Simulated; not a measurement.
Geometry relaxation, with input and output: C2H8BN

The run: geometry relaxation of C2H8BN, SMILES BN(C)C. Method and program: HF/6-31G*, RHF.

The geometry comes from this level: PBE0-D4/def2-TZVP.

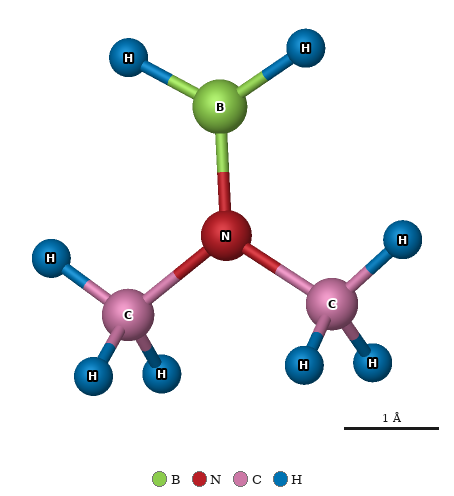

**Figure 1.** The structure as given in the input (ball-and-stick view, seen at a tilt).

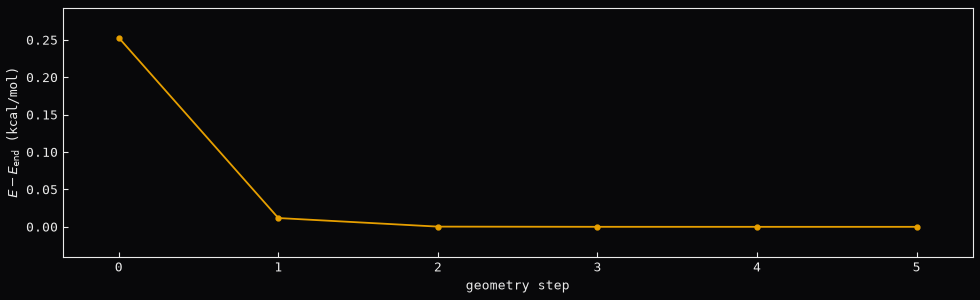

**Figure 2.** Progress of the relaxation, step by step (the first geometry is step 0 here and step 1 in the log). The energy falls by 0.25 kcal/mol in 5 geometry steps. Largest force component: 0.26 eV/Å at the start, 0.00027 eV/Å at the end. The largest moves after the best rigid fit, 0.014 Å, are those of H5 and H6. By element the largest moves are H 0.014 Å, C 0.005 Å, N 0.004 Å, B 0.001 Å. Among the contacts that change: C3–H7 1.096 → 1.088 Å, C3–H8 1.088 → 1.080 Å, B1–H5 1.198 → 1.193 Å. (Atoms are counted from 1 in the order of the input.)

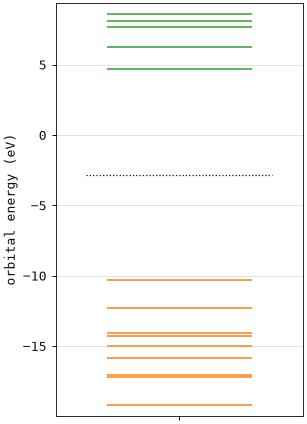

**Figure 3.** Orbital energies near the frontier; the dotted line parts filled from empty levels, and levels within 0.02 eV of each other stand side by side. Highest filled −10.31 eV, lowest empty 4.67 eV, 14.98 eV apart.

The input and output of the run follow.

Input
```yaml
crystal:
  periodic: [false, false, false]
  atoms:
    - symbol: B
      position_ang: [-0.114400, 1.570600, 0.019700]
    - symbol: "N"
      position_ang: [-0.008500, 0.190000, 0.004900]
    - symbol: C
      position_ang: [-0.578000, -0.663300, 1.022900]
    - symbol: C
      position_ang: [0.682700, -0.544600, -1.030100]
    - symbol: H
      position_ang: [0.389000, 2.200100, -0.866100]
    - symbol: H
      position_ang: [-0.706400, 2.097000, 0.918000]
    - symbol: H
      position_ang: [-1.301000, -1.362400, 0.586800]
    - symbol: H
      position_ang: [-1.083500, -0.057600, 1.772800]
    - symbol: H
      position_ang: [0.201000, -1.257500, 1.514800]
    - symbol: H
      position_ang: [0.002400, -1.239300, -1.536500]
    - symbol: H
      position_ang: [1.089600, 0.147000, -1.765500]
    - symbol: H
      position_ang: [1.504000, -1.135200, -0.607700]
basis:
  gaussian:
    orbitals: "6-31G*"
total_charge: 0
hamiltonian:
  xc: hf
relax:
  f_tol: 0.002
output:
  orbitals: {seedname: orbitals}
```

Run as:
```bash
dft run job.yaml --threads 1 --pin off --max-ram 3480MiB --events-out events.jsonl --progress --plain --runs-dir runs
```

Log
```
The last accepted step is kept in runs//last_step.txt (removed where the run ends without a failure and the disk answers)
Functional definition: HF
  name "HF"
  exchange = exact_x
  correlation = 0
928 factors; integrals over basis functions are off by at most 3.3e-4 eV
mean field evaluation 1: about -4339.5054 eV, gradient 2.6e1 eV
mean field evaluation 2: about -4339.5034 eV, gradient 2.6e1 eV
mean field evaluation 4: about -4341.3792 eV, gradient 4.4e0 eV
mean field evaluation 8: about -4341.4211 eV, gradient 4.5e-3 eV
mean field -4341.42108763 eV, -159.5442822494 hartree, gradient 2.6e-5 eV, S^2 0.000000; 0 other end points of the search recorded, 0 dependent functions left out
the calculation of the forces begins
reference -4341.42108763 eV, -159.5442822494 hartree; 16, 16 occupied and 60, 60 virtual orbitals, 928 factors
relax step   1: F+E_penalty+E_count = -4341.42108763 eV  Δ(F+E_penalty+E_count) = +0.000e0 eV  max|allowed force component| = 2.584e-1 eV/Å  Δτ_max = 0.0000 Å  (29 SCF iters, accepted)
these checks for a lower state are left out or cut short: starts, cluster_reference, orbital_swaps, neighbouring_geometries, increment
928 factors; integrals over basis functions are off by at most 3.3e-4 eV
mean field -4341.43154627 eV, -159.5446665974 hartree, gradient 1.5e-5 eV, S^2 0.000000; 0 other end points of the search recorded, 0 dependent functions left out
the calculation of the forces begins
reference -4341.43154627 eV, -159.5446665974 hartree; 16, 16 occupied and 60, 60 virtual orbitals, 928 factors
relax step   2: F+E_penalty+E_count = -4341.43154627 eV  Δ(F+E_penalty+E_count) = -1.046e-2 eV  max|allowed force component| = 8.257e-2 eV/Å  Δτ_max = 0.0129 Å  (23 SCF iters, accepted)
these checks for a lower state are left out or cut short: starts, cluster_reference, orbital_swaps, neighbouring_geometries, increment
928 factors; integrals over basis functions are off by at most 3.3e-4 eV
mean field evaluation 16: about -4341.4348 eV, gradient 2.3e-1 eV
mean field -4341.43204407 eV, -159.5446848912 hartree, gradient 1.5e-5 eV, S^2 0.000000; 0 other end points of the search recorded, 0 dependent functions left out
the calculation of the forces begins
reference -4341.43204407 eV, -159.5446848912 hartree; 16, 16 occupied and 60, 60 virtual orbitals, 928 factors
relax step   3: F+E_penalty+E_count = -4341.43204407 eV  Δ(F+E_penalty+E_count) = -4.978e-4 eV  max|allowed force component| = 1.947e-2 eV/Å  Δτ_max = 0.0018 Å  (24 SCF iters, accepted)
these checks for a lower state are left out or cut short: starts, cluster_reference, orbital_swaps, neighbouring_geometries, increment
928 factors; integrals over basis functions are off by at most 3.3e-4 eV
mean field -4341.43205481 eV, -159.5446852859 hartree, gradient 2.2e-5 eV, S^2 0.000000; 0 other end points of the search recorded, 0 dependent functions left out
the calculation of the forces begins
reference -4341.43205481 eV, -159.5446852859 hartree; 16, 16 occupied and 60, 60 virtual orbitals, 928 factors
relax step   4: F+E_penalty+E_count = -4341.43205481 eV  Δ(F+E_penalty+E_count) = -1.074e-5 eV  max|allowed force component| = 3.703e-3 eV/Å  Δτ_max = 0.0005 Å  (16 SCF iters, accepted)
these checks for a lower state are left out or cut short: starts, cluster_reference, orbital_swaps, neighbouring_geometries, increment
928 factors; integrals over basis functions are off by at most 3.3e-4 eV
mean field -4341.43205554 eV, -159.5446853129 hartree, gradient 2.4e-5 eV, S^2 0.000000; 0 other end points of the search recorded, 0 dependent functions left out
the calculation of the forces begins
reference -4341.43205554 eV, -159.5446853129 hartree; 16, 16 occupied and 60, 60 virtual orbitals, 928 factors
relax step   5: F+E_penalty+E_count = -4341.43205554 eV  Δ(F+E_penalty+E_count) = -7.336e-7 eV  max|allowed force component| = 3.237e-3 eV/Å  Δτ_max = 0.0003 Å  (15 SCF iters, accepted)
these checks for a lower state are left out or cut short: starts, cluster_reference, orbital_swaps, neighbouring_geometries, increment
928 factors; integrals over basis functions are off by at most 3.3e-4 eV
mean field evaluation 32: about -4341.4321 eV, gradient 1.4e-5 eV
mean field -4341.43205563 eV, -159.5446853162 hartree, gradient 1.4e-5 eV, S^2 0.000000; 0 other end points of the search recorded, 0 dependent functions left out
the calculation of the forces begins
reference -4341.43205563 eV, -159.5446853162 hartree; 16, 16 occupied and 60, 60 virtual orbitals, 928 factors
relax step   6: F+E_penalty+E_count = -4341.43205563 eV  Δ(F+E_penalty+E_count) = -9.174e-8 eV  max|allowed force component| = 2.689e-4 eV/Å  Δτ_max = 0.0000 Å  (14 SCF iters, accepted)
928 factors; integrals over basis functions are off by at most 3.3e-4 eV
mean field -4341.43205563 eV, -159.5446853162 hartree, gradient 1.4e-5 eV, S^2 0.000000; 1 other end points of the search recorded, 0 dependent functions left out
the calculation of the forces begins
reference -4341.43205563 eV, -159.5446853162 hartree; 16, 16 occupied and 60, 60 virtual orbitals, 928 factors
Total energy: -4341.43205563 eV, -159.5446853162 hartree
Atom 0 at    -0.114144     1.569425     0.019812 Å, force    -0.000121     0.000269    -0.000067 eV/Å
Atom 1 at    -0.008199     0.186228     0.004896 Å, force    -0.000001    -0.000094     0.000033 eV/Å
Atom 2 at    -0.579856    -0.666456     1.026213 Å, force    -0.000018    -0.000037     0.000024 eV/Å
Atom 3 at     0.684940    -0.547369    -1.033537 Å, force     0.000051    -0.000033    -0.000027 eV/Å
Atom 4 at     0.382756     2.208252    -0.856405 Å, force     0.000041    -0.000023     0.000025 eV/Å
Atom 5 at    -0.701114     2.106198     0.908691 Å, force     0.000044    -0.000017     0.000029 eV/Å
Atom 6 at    -1.299356    -1.359022     0.595596 Å, force    -0.000003    -0.000026     0.000009 eV/Å
Atom 7 at    -1.082401    -0.067555     1.771534 Å, force     0.000006     0.000020    -0.000015 eV/Å
Atom 8 at     0.191826    -1.254774     1.517282 Å, force    -0.000006    -0.000022     0.000012 eV/Å
Atom 9 at     0.011014    -1.235616    -1.538414 Å, force     0.000008    -0.000026    -0.000006 eV/Å
Atom 10 at     1.089260     0.136916    -1.764984 Å, force    -0.000020     0.000013     0.000009 eV/Å
Atom 11 at     1.502172    -1.131427    -0.616683 Å, force     0.000020    -0.000025    -0.000026 eV/Å
Dipole moment:     0.027526    -0.359361    -0.003874 e Å
```

Trajectory as extended XYZ (Å, eV, eV/Å), 6 frames, from step=1 to step=6
```
12
Properties=species:S:1:pos:R:3:forces:R:3 step=1 energy=-4341.42109
B    -0.1144    1.5706    0.0197   -0.0106   0.1349   0.0030
N    -0.0085    0.1900    0.0049    0.0081  -0.1157   0.0005
C    -0.5780   -0.6633    1.0229   -0.1404  -0.1768   0.2551
C     0.6827   -0.5446   -1.0301    0.1676  -0.1494  -0.2584
H     0.3890    2.2001   -0.8661   -0.0854   0.0077   0.1372
H    -0.7064    2.0970    0.9180    0.0836   0.0227  -0.1384
H    -1.3010   -1.3624    0.5868    0.1847   0.1992   0.1435
H    -1.0835   -0.0576    1.7728    0.1316  -0.2239  -0.1890
H     0.2010   -1.2575    1.5148   -0.2323   0.1715  -0.1141
H     0.0024   -1.2393   -1.5365    0.2035   0.2019   0.1181
H     1.0896    0.1470   -1.7655   -0.0959  -0.2449   0.1825
H     1.5040   -1.1352   -0.6077   -0.2144   0.1729  -0.1399
12
Properties=species:S:1:pos:R:3:forces:R:3 step=2 energy=-4341.43155
B    -0.1143    1.5706    0.0198   -0.0024   0.0204   0.0001
N    -0.0082    0.1876    0.0049   -0.0007   0.0038   0.0005
C    -0.5792   -0.6652    1.0251   -0.0404  -0.0826   0.0766
C     0.6842   -0.5462   -1.0324    0.0535  -0.0745  -0.0783
H     0.3835    2.2084   -0.8579   -0.0134  -0.0035   0.0226
H    -0.7022    2.1062    0.9100    0.0145  -0.0011  -0.0227
H    -1.2993   -1.3601    0.5943    0.0430   0.0514   0.0209
H    -1.0831   -0.0678    1.7731    0.0306  -0.0255  -0.0469
H     0.1932   -1.2559    1.5167   -0.0436   0.0460  -0.0327
H     0.0098   -1.2366   -1.5381    0.0359   0.0513   0.0338
H     1.0905    0.1368   -1.7662   -0.0264  -0.0307   0.0461
H     1.5021   -1.1329   -0.6153   -0.0506   0.0450  -0.0201
12
Properties=species:S:1:pos:R:3:forces:R:3 step=3 energy=-4341.43204
B    -0.1143    1.5696    0.0197    0.0026  -0.0046   0.0013
N    -0.0082    0.1862    0.0049   -0.0022   0.0195   0.0000
C    -0.5796   -0.6663    1.0258   -0.0085  -0.0130   0.0151
C     0.6847   -0.5472   -1.0331    0.0103  -0.0114  -0.0157
H     0.3827    2.2084   -0.8564    0.0000  -0.0001  -0.0016
H    -0.7011    2.1064    0.9086   -0.0015  -0.0003   0.0006
H    -1.2991   -1.3590    0.5955    0.0007   0.0010  -0.0017
H    -1.0822   -0.0679    1.7715    0.0000   0.0031  -0.0004
H     0.1919   -1.2548    1.5170    0.0011   0.0011  -0.0014
H     0.0109   -1.2355   -1.5383   -0.0012   0.0008   0.0015
H     1.0894    0.1365   -1.7648   -0.0005   0.0031   0.0004
H     1.5018   -1.1317   -0.6165   -0.0008   0.0010   0.0018
12
Properties=species:S:1:pos:R:3:forces:R:3 step=4 energy=-4341.43206
B    -0.1142    1.5695    0.0198    0.0001  -0.0014   0.0000
N    -0.0082    0.1863    0.0049   -0.0002   0.0037   0.0001
C    -0.5798   -0.6665    1.0262    0.0017  -0.0003  -0.0031
C     0.6849   -0.5474   -1.0335   -0.0019  -0.0007   0.0030
H     0.3827    2.2085   -0.8564   -0.0003  -0.0012   0.0005
H    -0.7012    2.1064    0.9087    0.0005  -0.0011  -0.0006
H    -1.2993   -1.3591    0.5954   -0.0003   0.0002   0.0012
H    -1.0824   -0.0677    1.7716    0.0001   0.0000  -0.0001
H     0.1920   -1.2548    1.5171   -0.0009   0.0002   0.0008
H     0.0109   -1.2356   -1.5383    0.0009   0.0004  -0.0008
H     1.0894    0.1368   -1.7650   -0.0001   0.0000   0.0001
H     1.5020   -1.1316   -0.6165    0.0003   0.0003  -0.0011
12
Properties=species:S:1:pos:R:3:forces:R:3 step=5 energy=-4341.43206
B    -0.1141    1.5694    0.0198   -0.0001   0.0016   0.0000
N    -0.0082    0.1862    0.0049    0.0002  -0.0032   0.0000
C    -0.5799   -0.6665    1.0262   -0.0004   0.0009   0.0007
C     0.6849   -0.5474   -1.0335    0.0003   0.0011  -0.0006
H     0.3827    2.2083   -0.8564    0.0002   0.0001  -0.0003
H    -0.7011    2.1062    0.9087   -0.0002   0.0000   0.0003
H    -1.2994   -1.3590    0.5956    0.0000   0.0001  -0.0004
H    -1.0824   -0.0675    1.7715    0.0001  -0.0003  -0.0002
H     0.1918   -1.2548    1.5173    0.0003   0.0001  -0.0001
H     0.0110   -1.2356   -1.5384   -0.0003   0.0000   0.0002
H     1.0893    0.1369   -1.7650   -0.0001  -0.0003   0.0002
H     1.5022   -1.1314   -0.6167    0.0000   0.0001   0.0004
12
Properties=species:S:1:pos:R:3:forces:R:3 step=6 energy=-4341.43206
B    -0.1141    1.5694    0.0198   -0.0001   0.0003  -0.0001
N    -0.0082    0.1862    0.0049    0.0000  -0.0001   0.0000
C    -0.5799   -0.6665    1.0262    0.0000   0.0000   0.0000
C     0.6849   -0.5474   -1.0335    0.0001   0.0000   0.0000
H     0.3828    2.2083   -0.8564    0.0000   0.0000   0.0000
H    -0.7011    2.1062    0.9087    0.0000   0.0000   0.0000
H    -1.2994   -1.3590    0.5956    0.0000   0.0000   0.0000
H    -1.0824   -0.0676    1.7715    0.0000   0.0000   0.0000
H     0.1918   -1.2548    1.5173    0.0000   0.0000   0.0000
H     0.0110   -1.2356   -1.5384    0.0000   0.0000   0.0000
H     1.0893    0.1369   -1.7650    0.0000   0.0000   0.0000
H     1.5022   -1.1314   -0.6167    0.0000   0.0000   0.0000
```

Results in brief

- outcome: converged
- total energy: −159.544685 hartree
- basis functions: 76
- largest force: 0.000 eV/Å
- SCF solution under orbital rotations: stable
- HOMO: −10.31 eV
- LUMO: 4.67 eV
- dipole moment: 1.73 D
- hardware: 1 thread of Arm Neoverse V2, 24 GiB of memory available, shared host
- wall time: 8.4 s
- peak memory: 0.14 GiB
